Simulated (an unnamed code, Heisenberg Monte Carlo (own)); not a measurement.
# Au/1 ML Co on Au(111), hcp site, 2 substrate layers, relaxed: the spin model worked by hand

Given the computed couplings of Au/1 ML Co on Au(111), hcp site, 2 substrate layers, relaxed, work out by hand what they imply, and check the program's own numbers.

Method: PBE; plane-wave spin-polarised DFT, collinear, PAW, exchange couplings from one run's states; PAW set soft_1, in the unnamed code.

In doubt: warnings of the run leave room for a lower electronic state (unnamed code), so energies may not be the lowest and differences between runs may mislead; couplings from runs with rigid moments are approximate, which bears on exchange couplings and what follows from them.

## Step 1: The structure

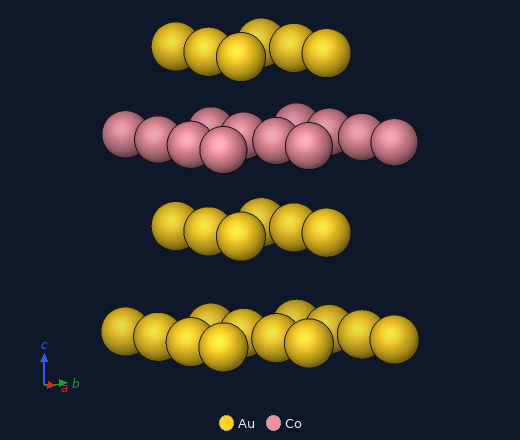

Start, viewed from the side, with the c axis up; gold yellow, cobalt pink. 3×2×1 cells are drawn. Some periodic images of atoms are drawn too.

The cell holds 4 atoms: 3 Au and 1 Co. Cell: a = 2.878 Å, b = 2.878 Å, c = 20.578 Å, α = 90.0°, β = 90.0°, γ = 120.0°. Relaxed from a cell built as: pseudomorphic film on a typed substrate lattice, hard-sphere layer spacings, unrelaxed, 14 A of vacuum. Vacuum lies along c.

## Step 2: Given

Contents of input.yaml:

```yaml
crystal:
  lattice:
    - [2.87792491, -2.9e-07, 0.0]
    - [-1.4389622, 2.49235622, 0.0]
    - [0.0, 0.0, 20.578149]
  atoms:
    - { symbol: Au, position: [0.0, 0.0, 0.33303085] }
    - { symbol: Au, position: [0.66666667, 0.33333333, 0.45656933] }
    - { symbol: Co, position: [0.0, 0.0, 0.55936469], spin: 1.9 }
    - { symbol: Au, position: [0.66666667, 0.33333333, 0.66248613] }
magnetization:
  spin_polarized: true
kpoints:
  mp_grid: { grid: [16, 16, 1] }
  band_path:
    path:
      - [0.0, 0.0, 0.0]
      - [0.5000000007, -1.0e-10, 0.0]
      - [0.3333333338, 0.3333333328, 0.0]
      - [0.0, 0.0, 0.0]
    npoints: 11
hamiltonian:
  xc: pbe
  pseudopotentials: { kind: paw, paw: { folder: soft_1 } }
scf:
  occupations: { method: fermi_dirac, width: 0.15 }
  lower_state_search: "off"
output:
  write_bands: true
  eigenstates:
    nscf_kmesh: { grid: [22, 22, 1] }
    top_band: c74
    exchange_couplings: { magnetic: [{ species: Co }], moments: constrained }
checkpoint:
  read: ground.run
```

On the command line:

```
$ dft run input.yaml --threads 4 --pin off --max-ram 8192MiB --backend cpu --events-out ev --progress --plain --runs-dir out
```

Numbers of over 12 decimals in the logs are rounded to 6 here.

Output:

```text
[...]
k-point 0 ↑: bands = [... 33 lower, 3.3981, 3.3981, 3.7240, 3.7240, 3.9231, 3.9231, 4.6104, 5.9516, ... 6 higher]
  k-point 1 ↑: bands = [... 33 lower, 3.2706, 3.3879, 3.6684, 3.7355, 3.8612, 3.9340, 4.8818, 6.2751, ... 6 higher]
  k-point 2 ↑: bands = [... 33 lower, 3.1314, 3.3611, 3.6065, 3.7720, 3.9151, 3.9622, 5.4296, 7.0289, ... 6 higher]
  k-point 29 ↓: bands = [... 33 lower, 5.0786, 5.5396, 5.6540, 7.9098, 8.6891, 9.3323, 9.7767, 10.4495, ... 6 higher]
[key lines of the parts left out:]
SCF converged after 3 iterations
Magnetization: 1.9538 μB (37.9769 up, 36.0231 down)
Free energy (F): -44578.676938 eV
Fermi energy:    5.636693 eV
```

Elapsed: 4.1 min, on 4 threads of Intel Xeon Platinum 8223CL at 3.00GHz (Skylake/Cascade Lake), shared host; peak memory 2.8 GiB.

This run about the ferromagnetic state, at constrained moments, gave the couplings below. The convention is E = −Σ J_ij e_i·e_j over ordered pairs of unit vectors, so every pair counts twice and J > 0 favours parallel moments. The Co atoms that carry the moments see the same couplings, so one of them stands for all; s is +1 for neighbours whose moment is parallel in this state and −1 for opposed ones.

| distance (Å) | neighbours z | s | J (meV) |
| --- | --- | --- | --- |
| 2.88 | 6 | +1 | 15.3 |
| 4.98 | 6 | +1 | 2.04 |
| 5.76 | 6 | +1 | -1.46 |

Shells beyond 5.76 Å are left out: from this cut on the running sum stays, over the next shells, within 2.5 % of the sum out to 8.6 Å, so closeness to the program's value is partly built in; the exercise shows the formula.

## Step 3: The molecular field

Replace the neighbours of one spin by their thermal mean, ⟨e_j⟩ = s_j m ẑ. Since each pair enters the energy twice, the spin feels E = −h e_z with h = 2 J₀ m and J₀ = Σ z s J. A classical unit vector in this field has m = L(h/k_BT), and the Langevin function starts as L(x) ≈ x/3. A solution with m ≠ 0 first appears where 2 J₀/(3 k_BT) = 1.

| distance (Å) | z × s × J | term (meV) | running J₀ (meV) | 2 J₀/3k_B (K) |
| --- | --- | --- | --- | --- |
| 2.88 | 6 × (+1) × (15.3) | 91.8 | 91.8 | 710 |
| 4.98 | 6 × (+1) × (2.04) | 12.2 | 104 | 805 |
| 5.76 | 6 × (+1) × (-1.46) | -8.76 | 95.3 | 737 |

With k_B = 0.08617 meV/K: T = 2 × 95.28 / (3 × 0.08617) = 737 K. The program, summing all shells, gives 719 K.

## Step 4: Spin waves

A small precession e_i ∝ exp(iq·R_i) about the ferromagnet obeys ħω(q) = (2g/μ)[J(0) − J(q)], without damping, with g = 2, μ = 1.972 the moment in Bohr magnetons that a rotation carries, and J(q) = Σ J cos(q·R). At the point M, q = (0.500, 0.000, 0.000) in fractions of the reciprocal vectors:

| distance (Å) | z | Σ cos(q·R) | (z − Σ cos) × J (meV) |
| --- | --- | --- | --- |
| 2.88 | 6 | -2.00 | 122 |
| 4.98 | 6 | -2.00 | 16.3 |
| 5.76 | 6 | 6.00 | 0 |

The sum is 139 meV, so ħω = 4 × 138.7 / 1.972 = 281 meV. The program's branch has 275 meV there.

## Step 5: A check against total energies

The energy of a collinear order is −Σ z s J a spin, with the signs s of that order. Summed by program over every pair out to 8.6 Å, against the free energies of self-consistent runs at a smearing of 0.15 eV (meV a magnetic atom, above «ferro +»; q in fractions of the reciprocal vectors of the smallest cell):

| typed order | from the couplings | self-consistent | largest moment (μB) |
| --- | --- | --- | --- |
| antiferro q=(0,1/2,0) +− | 137 | 142 | 1.82 |

## Step 6: Summary of results

```yaml
j0_from_the_table: 95.3 meV
mean_field_temperature_by_hand: 737 K
mean_field_temperature_of_the_program: 719 K
magnon_at_m_by_hand_and_by_the_program: 281 and 275 meV
```

In words: The table gives J₀ = 95.3 meV and a mean-field temperature of 737 K, 2.5 % from the program's value. Summed by distance, the neighbours at 2.88 Å support the order most, with 91.8 meV. The negative terms, 1 of 3, work against the order and lower J₀ by 8.76 meV together. The couplings miss the energies of the other orders by up to 4 %; leaving out the last 1 Å of pairs moves the sums by up to 1.20 meV.

To bear in mind: Isotropic couplings in fewer than three dimensions give no order above 0 K, so the mean-field number is a scale of the couplings and no transition. Couplings at another state differ pair by pair by 19 % of their summed size (both at rigid moments); this tests the other formula, not the couplings tabled. In sibling runs with other settings (the kind of rotation and strain; 7 of 7 at rigid moments) the mean-field temperature, where this order stays the lowest by its couplings, runs from 640 to 775 K. This exercise is set only for crystals whose listed pairs give the program's mean-field value within 4 %, so that agreement is no test of the method. Temperatures are for classical spins of fixed length. The program's own search for lower states was off in the run that this rests on.

[Logs and program files are shortened in this print: banners, set-up blocks, solver, clock and traceback lines can be left out without a mark of their own.]

[Logs are printed without paths, hosts, clocks, repeated set-up lines and the standing remarks that a program may print on its own settings, such as how far it seeks lower states.]

[Hosts, paths, dates, database ids (printed as entryN), source tags and the programs' standing remarks are cut or masked in the printed files.]

[Where a cell is said to come from a database of computed structures, the database is the Materials Project.]
